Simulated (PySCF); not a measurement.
# C₃H₇BO: a tour of settings, part 2 of 2

PySCF 2.14.0. Atoms count from 0. The steps go on from the part before.

## (4) Shielding tensors: PBE0/pcSseg-1

Job settings and geometry (Å):

```
{"job": {"kind": "nmr", "xc": "PBE0", "basis": "pcSseg-1", "pop": true, "scf": {"level_shift": 0.9, "max_cycle": 74}}, "charge": 0, "multiplicity": 1}
B      1.723514     0.864892     0.580896
O      0.880576     0.605539    -0.347248
C      0.366136    -0.628829    -0.610821
C     -1.076289    -0.687625    -0.410907
C     -1.794853     0.283696     0.009183
H      2.038582     1.953662     0.666312
H      2.142940     0.054347     1.276180
H      0.833536    -1.371025    -0.001477
H      0.582479    -0.857803    -1.629827
H     -1.497590    -1.619726    -0.644640
H     -2.826847     0.191205     0.136864
H     -1.371022     1.211001     0.237073
```

Method: GIAO PBE0/pcSseg-1 NMR shielding, non-relativistic, gas phase.

The program printed:

```text
final grid: 93648 points
cycle   1  E = -218.1285353630  dE =  9.499e-01  |g| = 7.942e-01  |ddm| = 2.818e+00
cycle   2  E = -218.2635728005  dE = -1.350e-01  |g| = 3.225e-01  |ddm| = 5.072e-01
cycle   3  E = -218.2844693495  dE = -2.090e-02  |g| = 1.129e-01  |ddm| = 1.837e-01
cycle   4  E = -218.2887453339  dE = -4.276e-03  |g| = 5.345e-02  |ddm| = 1.045e-01
cycle   5  E = -218.2900055481  dE = -1.260e-03  |g| = 2.841e-02  |ddm| = 6.110e-02
cycle   6  E = -218.2904393690  dE = -4.338e-04  |g| = 1.686e-02  |ddm| = 3.877e-02
cycle   7  E = -218.2906045401  dE = -1.652e-04  |g| = 1.055e-02  |ddm| = 2.532e-02
cycle   8  E = -218.2906723070  dE = -6.777e-05  |g| = 7.016e-03  |ddm| = 1.678e-02
cycle   9  E = -218.2907019811  dE = -2.967e-05  |g| = 4.848e-03  |ddm| = 1.098e-02
cycle  10  E = -218.2907156339  dE = -1.365e-05  |g| = 3.291e-03  |ddm| = 7.179e-03
cycle  11  E = -218.2907219315  dE = -6.298e-06  |g| = 2.426e-03  |ddm| = 4.779e-03
cycle  12  E = -218.2907250369  dE = -3.105e-06  |g| = 1.804e-03  |ddm| = 3.177e-03
cycle  13  E = -218.2907266081  dE = -1.571e-06  |g| = 1.313e-03  |ddm| = 2.105e-03
cycle  14  E = -218.2907274021  dE = -7.941e-07  |g| = 9.481e-04  |ddm| = 1.392e-03
cycle  15  E = -218.2907278018  dE = -3.997e-07  |g| = 7.039e-04  |ddm| = 9.327e-04
cycle  16  E = -218.2907280083  dE = -2.065e-07  |g| = 5.289e-04  |ddm| = 6.328e-04
cycle  17  E = -218.2907281191  dE = -1.107e-07  |g| = 3.887e-04  |ddm| = 4.355e-04
cycle  18  E = -218.2907281768  dE = -5.772e-08  |g| = 2.872e-04  |ddm| = 2.977e-04
cycle  19  E = -218.2907282073  dE = -3.054e-08  |g| = 2.123e-04  |ddm| = 2.068e-04
cycle  20  E = -218.2907282237  dE = -1.636e-08  |g| = 1.563e-04  |ddm| = 1.464e-04
cycle  21  E = -218.2907282324  dE = -8.717e-09  |g| = 1.150e-04  |ddm| = 1.038e-04
cycle  22  E = -218.2907282371  dE = -4.690e-09  |g| = 8.430e-05  |ddm| = 7.397e-05
cycle  23  E = -218.2907282396  dE = -2.527e-09  |g| = 6.192e-05  |ddm| = 5.315e-05
cycle  24  E = -218.2907282410  dE = -1.365e-09  |g| = 4.564e-05  |ddm| = 3.849e-05
cycle  25  E = -218.2907282417  dE = -7.435e-10  |g| = 3.352e-05  |ddm| = 2.794e-05
cycle  26  E = -218.2907282421  dE = -4.076e-10  |g| = 2.464e-05  |ddm| = 2.049e-05
level shift removed, Fock matrix diagonalised once more
converged SCF energy = -218.2907282421

GIAO shielding tensors (ppm)
atom      isotropic    diamagn.    paramagn.     s11        s22        s33       span
  0 B       57.363     196.295    -138.932     26.066     44.232    101.791     75.726
  1 O      125.692     395.966    -270.274    -99.748    106.645    370.180    469.928
  2 C      116.131     243.873    -127.742     87.847    102.623    157.924     70.077
  3 C       50.841     258.550    -207.709    -67.346     61.141    158.728    226.074
  4 C       76.074     254.461    -178.388    -36.802     77.517    187.506    224.308
  5 H       27.315      31.733      -4.418     26.552     26.918     28.475      1.924
  6 H       27.122      31.964      -4.841     25.756     27.329     28.283      2.527
  7 H       27.886      31.011      -3.125     24.494     27.960     31.206      6.712
  8 H       27.348      29.245      -1.897     23.356     26.947     31.740      8.385
  9 H       26.327      31.783      -5.456     25.244     25.518     28.221      2.977
 10 H       27.011      30.056      -3.045     24.413     26.436     30.185      5.772
 11 H       26.838      32.786      -5.948     23.948     25.567     31.000      7.052
```

It took 13 s on 1 thread of Arm Neoverse V2, shared host; peak memory 0.57 GiB.

All coordinates were scaled by 0.97, so these values belong to a distorted geometry and are kept out of the summary.

## (5) Excited states and response: B97-2/aug-cc-pVDZ

Job settings and geometry (Å):

```
{"job": {"kind": "uv", "xc": "B97-2", "basis": "aug-cc-pVDZ", "nstates": 3, "ntriplets": 5, "tda": true}, "charge": 0, "multiplicity": 1}
B      1.776819     0.891641     0.598862
O      0.907810     0.624267    -0.357988
C      0.377460    -0.648277    -0.629712
C     -1.109576    -0.708892    -0.423615
C     -1.850364     0.292470     0.009467
H      2.101631     2.014085     0.686920
H      2.209216     0.056028     1.315649
H      0.859315    -1.413428    -0.001523
H      0.600494    -0.884333    -1.680234
H     -1.543907    -1.669821    -0.664577
H     -2.914275     0.197119     0.141097
H     -1.413425     1.248455     0.244405
```

Method: TDA B97-2/aug-cc-pVDZ, vertical, gas phase, core orbitals frozen in the response.

The program printed:

```text
coarse grid: 9776 points
cycle   1  E = -218.4636903254  dE =  5.079e-01  |g| = 5.805e-01  |ddm| = 9.677e+00
cycle   2  E = -218.3476348502  dE =  1.161e-01  |g| = 9.621e-01  |ddm| = 2.675e+00
cycle   3  E = -218.5321547097  dE = -1.845e-01  |g| = 9.931e-02  |ddm| = 1.290e+00
cycle   4  E = -218.5341994205  dE = -2.045e-03  |g| = 3.118e-02  |ddm| = 2.703e-01
cycle   5  E = -218.5344456396  dE = -2.462e-04  |g| = 5.966e-03  |ddm| = 9.691e-02
cycle   6  E = -218.5344542705  dE = -8.631e-06  |g| = 1.944e-03  |ddm| = 2.076e-02
final grid: 93648 points
cycle   7  E = -218.5444588268  dE = -3.474e-05  |g| = 6.461e-03  |ddm| = 2.093e-01
cycle   8  E = -218.5444453748  dE =  1.345e-05  |g| = 1.042e-02  |ddm| = 3.247e-02
cycle   9  E = -218.5444680085  dE = -2.263e-05  |g| = 7.640e-04  |ddm| = 1.611e-02
cycle  10  E = -218.5444681715  dE = -1.630e-07  |g| = 1.527e-04  |ddm| = 2.280e-03
cycle  11  E = -218.5444681769  dE = -5.338e-09  |g| = 6.241e-05  |ddm| = 4.878e-04
cycle  12  E = -218.5444681777  dE = -8.282e-10  |g| = 2.330e-05  |ddm| = 1.616e-04
converged SCF energy = -218.5444681777

Static polarisability (au): isotropic 56.602, principal 45.376 60.501 63.929

Singlet excitations
state   eV       nm        f      main configurations
  1   6.1655    201.1   0.01178   H->L 0.95
  2   6.3687    194.7   0.00084   H-1->L 0.92
  3   6.5716    188.7   0.02001   H->L+1 0.97

Triplet excitations (Tamm-Dancoff, eV): 4.7176 5.8985 6.1420 6.4969 6.8689
```

It took 12 s on 1 thread of Arm Neoverse V2, shared host; peak memory 0.73 GiB.

Frontier orbitals and where they lie:

```csv
orbital,eV,atoms
HOMO−3,-10.06,"O1 27 %, C2 18 %, C4 12 %"
HOMO−2,-9.17,"O1 38 %, C2 18 %, C3 16 %"
HOMO−1,-8.31,"B0 34 %, O1 30 %, H6 15 %"
HOMO,-7.44,"C4 41 %, C3 36 %, C2 9 %"
LUMO,-0.45,"B0 59 %, O1 14 %, H6 8 %"
LUMO+1,0.04,"H9 24 %, H8 16 %, H10 15 %"
LUMO+2,0.07,"C4 39 %, C3 31 %, C2 7 %"
```

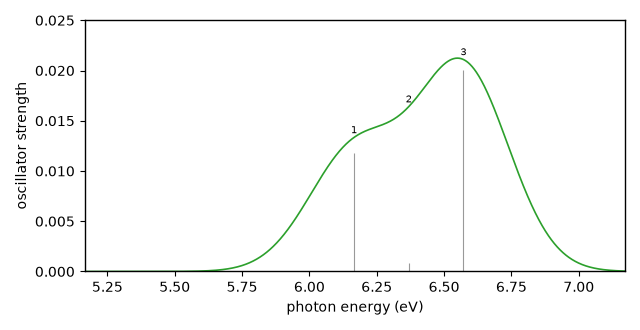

Absorption spectrum from the 3 singlet states computed; above the last one it falls off for lack of states. Lines are broadened to a width of 0.40 eV (Gaussian).

Ground-state properties from the same run:

```csv
property,computed
dipole moment (D),1.63
polarisability (Å³),8.39
HOMO–LUMO gap (eV),6.99
−ε(HOMO) (eV),7.44
```

## (6) Run by run: spin-spin couplings

Couplings (Hz), each a mean over the pairs like the one named, with basis size and wall time:

```csv
run,C4–H10,C3–H9,C4–H11,C2–H7,B0–H5,C3–C4,C2–C3,functions,time
BP86/pcseg-1 in acetone,156.2,151.9,151.1,148.8,132.1,84.8,51.5,105,6 s
revPBE/def2-SVP,213.7,212.4,209.6,180.6,205.4,189.6,100.1,105,8.9 s
```

## (7) Results

What follows sums up all 2 parts.

| quantity | value |
| --- | --- |
| largest coupling of the table (BP86/pcseg-1) | 1J(C,H) C4–H10, 156.2 Hz |
| lowest singlet (B97-2/aug-cc-pVDZ) | 6.17 eV (201 nm), f = 0.012 |
| brightest single state of those computed | state 3, 6.57 eV, f = 0.020 |
| lowest triplet | 4.72 eV |
| range of J(C4,H10), mean over like pairs | 156.2 to 213.7 Hz |
| property runs in this session | 4, of which 0 failed and 1 gave unsound results |

**Reading.** Single values in the summary come from the first run of each kind that ended normally (BP86/pcseg-1; B97-2/aug-cc-pVDZ), which need not be the best level. In the run at BP86/pcseg-1, the largest coupling of the table is C4–H10, 156.2 Hz, of which the Fermi-contact term gives 155.4 Hz. Couplings across rotatable bonds belong to this one conformer; where others are populated, the observed values are averages. The lowest singlet, at 6.17 eV, is HOMO→LUMO 0.95 and is weak; of the 3 states computed, the strongest absorption comes from state 3 at 6.57 eV (the last computed, so partners may be missing). The lowest triplet lies 1.45 eV below the lowest singlet. The coupling C4–H10, as a mean over pairs of its kind, runs from 156.2 Hz (BP86/pcseg-1 in acetone) to 213.7 Hz (revPBE/def2-SVP). Couplings from bases without tight functions are rough.
